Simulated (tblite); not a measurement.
# BH2OF3 (SMILES O->B(F)(F)F) at GFN2-xTB

Wanted: a structure relaxation of BH2OF3. The job is set up through a Python script.

The calculation is run with tblite 0.8.0.

21 further runs of the same task are left out: 21 set aside as unsound or not needed.

### Step 1. The molecule

The species is BH2OF3 (7 atoms), meant as a singlet with charge 0. SMILES: `O->B(F)(F)F`. Geometry: relaxed at GFN2-xTB. The run starts from this shape.

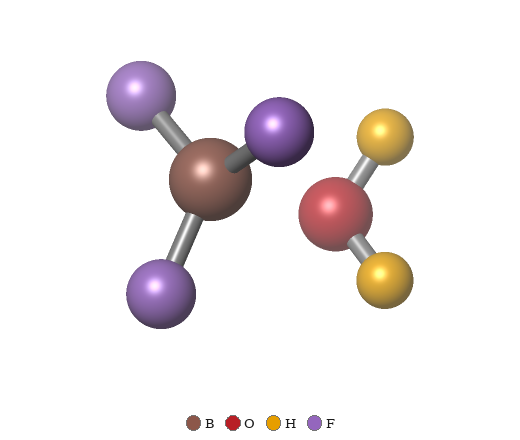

Viewed from a chosen angle; boron brown, oxygen red, hydrogen amber, fluorine purple.

### Step 2. A structure relaxation at GFN2-xTB

Input file start.xyz:

```xyz
7

B      0.081930    -0.121670    -0.729870
O      0.106100    -0.116480     1.061580
H     -0.820710    -0.203290     1.323430
H      0.436650     0.758530     1.307160
F      1.375290    -0.103440    -1.027970
F     -0.583550     1.023410    -0.949940
F     -0.595720    -1.237060    -0.984390
```

Input file calc.py:

```python
"""GFN2-xTB geometry optimisation"""
import json
import numpy as np
from tblite.interface import Calculator
from tblite.interface import symbols_to_numbers
from scipy.optimize import minimize

symbols = list(map(str, np.loadtxt("start.xyz", skiprows=2, usecols=0, dtype=str, ndmin=1)))
numbers = np.array(symbols_to_numbers(symbols))
positions = np.loadtxt("start.xyz", skiprows=2, usecols=(1, 2, 3), ndmin=2) / 0.52917721

tb = Calculator("GFN2-xTB", numbers, positions, charge=0, uhf=0)
tb.set("verbosity", 0)
tb.set("accuracy", 0.01)
last, frames, energies, grads = [None], [], [], []

def fun(x):
    tb.update(x.reshape(-1, 3))
    last[0] = tb.singlepoint(last[0])
    return float(last[0].get('energy')), last[0].get('gradient').ravel()

def show(x):
    e, g = fun(x)
    frames.append(x.reshape(-1, 3).tolist())
    energies.append(e)
    grads.append(g.reshape(-1, 3).tolist())
    print(f"{len(energies) - 1:4d} {e:16.9f} {np.abs(g).max():12.3e} {np.linalg.norm(g):12.3e}")

print("step      energy/Eh       max grad     grad norm")
show(positions.ravel())
opt = minimize(fun, positions.ravel(), jac=True, method="BFGS", callback=show, options={"gtol": 3e-05, "maxiter": 500})
print("converged:", opt.success, "-", opt.message)
fun(opt.x)
result = last[0]
final = opt.x.reshape(-1, 3)
print("final geometry (angstrom)")
for s, p in zip(symbols, final * 0.529177210903):
    print(f"{s:<2} {p[0]:12.6f} {p[1]:12.6f} {p[2]:12.6f}")
print(f"Energy: {result.get('energy') * 627.5095:.8f} kcal/mol")
eps = np.atleast_2d(result.get("orbital-energies")) * 27.211386
occ = np.atleast_2d(result.get("orbital-occupations"))
filled = occ.sum(axis=0) if eps.shape[0] == 1 else occ[0]
homo = np.nonzero(filled > 0.5)[0].max()
print("  MO   occupation   energy/eV")
for i in range(max(0, homo - 4), min(eps.shape[1], homo + 5)):
    print(f"{i + 1:4d} {filled[i]:10.4f} {eps[0, i]:12.4f}")
mu = result.get("dipole") * 2.541746
print(f"dipole: {np.linalg.norm(mu):.4f} D, components " + " ".join(f"{c:.4f}" for c in mu))
q = result.get("charges")
print("Charges:", " ".join(f"{s}{i + 1}={c:+.4f}" for i, (s, c) in enumerate(zip(symbols, q))))
out = {k: np.asarray(result.get(k)).tolist() for k in ("energy", "gradient", "charges", "dipole", "orbital-energies", "orbital-occupations")}
out.update(symbols=symbols, positions=(positions * 0.529177210903).tolist(), final=final.tolist(), frames=frames, step_energies=energies, grads=grads, success=bool(opt.success))
json.dump(out, open("results.json", "w"))
```

Run with:

```bash
python calc.py
```

Output:

```text
step      energy/Eh       max grad     grad norm
   0    -20.668599152    3.314e-04    6.693e-04
   1    -20.668599460    1.341e-04    2.906e-04
   2    -20.668599561    1.012e-04    2.030e-04
   3    -20.668599622    1.053e-04    2.136e-04
   4    -20.668599712    8.856e-05    2.012e-04
   5    -20.668599771    6.542e-05    1.443e-04
   6    -20.668599794    5.971e-05    1.034e-04
   7    -20.668599812    4.171e-05    9.995e-05
   8    -20.668599831    5.161e-05    1.193e-04
   9    -20.668599860    7.514e-05    1.413e-04
  10    -20.668599895    7.205e-05    1.408e-04
  11    -20.668599923    4.421e-05    1.105e-04
  12    -20.668599940    4.117e-05    9.130e-05
  13    -20.668599955    4.711e-05    1.017e-04
  14    -20.668599979    5.685e-05    1.340e-04
  15    -20.668600016    8.491e-05    1.694e-04
  16    -20.668600072    9.210e-05    1.886e-04
  17    -20.668600128    8.931e-05    1.794e-04
  18    -20.668600183    1.300e-04    1.864e-04
  19    -20.668600266    1.619e-04    2.546e-04
  20    -20.668600408    1.837e-04    3.720e-04
  21    -20.668600662    2.795e-04    5.213e-04
  22    -20.668601129    3.980e-04    7.122e-04
  23    -20.668601977    5.523e-04    9.771e-04
  24    -20.668603333    7.683e-04    1.442e-03
  25    -20.668604480    9.783e-04    2.322e-03
  26    -20.668606465    8.311e-04    1.859e-03
  27    -20.668609958    6.305e-04    1.477e-03
  28    -20.668615617    6.093e-04    1.409e-03
  29    -20.668622052    1.071e-03    2.154e-03
  30    -20.668624674    1.228e-03    1.990e-03
  31    -20.668629436    1.284e-03    2.230e-03
  32    -20.668636237    1.521e-03    2.827e-03
  33    -20.668645041    1.443e-03    2.351e-03
  34    -20.668649024    7.537e-04    1.480e-03
  35    -20.668652862    1.571e-03    3.026e-03
  36    -20.668659713    1.325e-03    2.444e-03
  37    -20.668671597    1.443e-03    2.410e-03
  38    -20.668687933    1.409e-03    2.375e-03
  39    -20.668692062    6.362e-04    1.235e-03
  40    -20.668695466    1.442e-03    2.816e-03
  41    -20.668699253    9.507e-04    1.766e-03
  42    -20.668704734    5.914e-04    1.199e-03
  43    -20.668709413    6.715e-04    1.276e-03
  44    -20.668713217    5.083e-04    1.039e-03
  45    -20.668715497    5.245e-04    9.786e-04
  46    -20.668717354    7.454e-04    1.380e-03
  47    -20.668720151    5.969e-04    1.181e-03
  48    -20.668724976    6.016e-04    1.220e-03
  49    -20.668732761    8.756e-04    1.451e-03
  50    -20.668742460    1.013e-03    1.439e-03
  51    -20.668744296    1.580e-03    2.012e-03
  52    -20.668747647    1.584e-03    2.020e-03
  53    -20.668753590    1.317e-03    1.705e-03
  54    -20.668762473    9.609e-04    1.423e-03
  55    -20.668766632    4.785e-04    1.034e-03
  56    -20.668767666    3.462e-04    6.018e-04
  57    -20.668768031    1.815e-04    4.403e-04
  58    -20.668768444    1.517e-04    3.823e-04
  59    -20.668768620    1.640e-04    4.024e-04
  60    -20.668768892    1.673e-04    3.570e-04
  61    -20.668769184    1.512e-04    3.125e-04
  62    -20.668769316    1.165e-04    2.492e-04
  63    -20.668769450    1.325e-04    2.604e-04
  64    -20.668769572    1.457e-04    3.052e-04
  65    -20.668769732    1.540e-04    2.917e-04
  66    -20.668769879    1.724e-04    2.583e-04
  67    -20.668769981    7.288e-05    1.535e-04
  68    -20.668770030    7.415e-05    1.489e-04
  69    -20.668770057    4.041e-05    1.083e-04
  70    -20.668770079    4.227e-05    9.691e-05
  71    -20.668770108    4.519e-05    9.586e-05
  72    -20.668770141    4.176e-05    9.534e-05
  73    -20.668770174    3.049e-05    7.273e-05
  74    -20.668770191    1.954e-05    3.488e-05
converged: True - Optimization terminated successfully.
final geometry (angstrom)
B      0.112916    -0.074335    -0.733713
O      0.197010     0.031794     1.056731
H     -0.435453    -0.624802     1.379103
H     -0.111915     0.922548     1.271686
F      1.357358    -0.357991    -1.083165
F     -0.329774     1.155226    -1.021503
F     -0.790152    -1.052441    -0.869139
Energy: -12969.84964804 kcal/mol
  MO   occupation   energy/eV
  12     2.0000     -13.8570
  13     2.0000     -13.7221
  14     2.0000     -13.6326
  15     2.0000     -13.5667
  16     2.0000     -13.4915
  17     0.0000      -2.8223
  18     0.0000       0.6119
  19     0.0000       4.7306
  20     0.0000       9.7128
dipole: 5.3992 D, components -1.6633 0.6998 5.0887
Charges: B1=+0.6740 O2=-0.4278 H3=+0.3548 H4=+0.3548 F5=-0.2991 F6=-0.3284 F7=-0.3284
```

Run time: 1 s. Hardware: 1 thread of Intel Xeon at 2.70GHz, shared host.

Step by step:

| step | energy from the first frame kept (eV) | largest force (eV/Å) |
| --- | --- | --- |
| 0 | 0.0000 | 0.0195 |
| 3 | 0.0000 | 0.0055 |
| 6 | 0.0000 | 0.0033 |
| 9 | 0.0000 | 0.0043 |
| 12 | 0.0000 | 0.0023 |
| 15 | 0.0000 | 0.0047 |
| 18 | 0.0000 | 0.0069 |
| 21 | 0.0000 | 0.0175 |
| 24 | -0.0001 | 0.0462 |
| 27 | -0.0003 | 0.0340 |
| 30 | -0.0007 | 0.0720 |
| 33 | -0.0012 | 0.0790 |
| 36 | -0.0016 | 0.0738 |
| 39 | -0.0025 | 0.0394 |
| 42 | -0.0029 | 0.0419 |
| 45 | -0.0032 | 0.0300 |
| 48 | -0.0034 | 0.0343 |
| 51 | -0.0039 | 0.0835 |
| 54 | -0.0044 | 0.0525 |
| 57 | -0.0046 | 0.0131 |
| 60 | -0.0046 | 0.0104 |
| 63 | -0.0046 | 0.0069 |
| 66 | -0.0046 | 0.0097 |
| 69 | -0.0046 | 0.0026 |
| 72 | -0.0047 | 0.0023 |
| 74 | -0.0047 | 0.0011 |

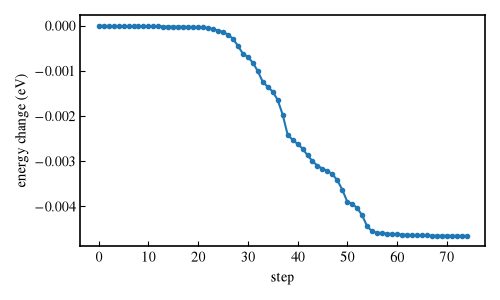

Energy along the run.

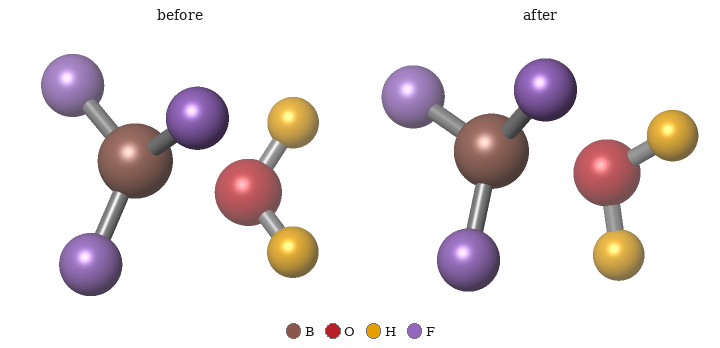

Before and after, at one scale.

After the run. Bond lengths: B1–O2 1.796 Å, B1–F5 1.323 Å, B1–F6 1.338 Å, B1–F7 1.338 Å, O2–H3 0.967 Å, O2–H4 0.967 Å. Angles: O2–B1–F5 103.4°, O2–B1–F6 100.1°, O2–B1–F7 100.1°, F5–B1–F6 116.8°, F5–B1–F7 116.8°, F6–B1–F7 115.3°, B1–O2–H3 105.2°, B1–O2–H4 105.1°, H3–O2–H4 110.0°.

### Step 3. What came out

Level: GFN2-xTB.

| quantity | value |
| --- | --- |
| total energy at the end | -20.66877 Eh |
| dipole moment | 5.40 D |
| HOMO energy | -13.49 eV |
| LUMO energy | -2.82 eV |
| HOMO–LUMO gap | 10.67 eV |

At the final geometry: Bond lengths: B1–O2 1.796 Å, B1–F5 1.323 Å, B1–F6 1.338 Å, B1–F7 1.338 Å, O2–H3 0.967 Å, O2–H4 0.967 Å. Angles: O2–B1–F5 103.4°, O2–B1–F6 100.1°, O2–B1–F7 100.1°, F5–B1–F6 116.8°, F5–B1–F7 116.8°, F6–B1–F7 115.3°, B1–O2–H3 105.2°, B1–O2–H4 105.1°, H3–O2–H4 110.0°. The optimisation took 74 steps and changed the energy by -0.005 eV. Mulliken charges run from -0.43 on O2 to +0.67 on B1.
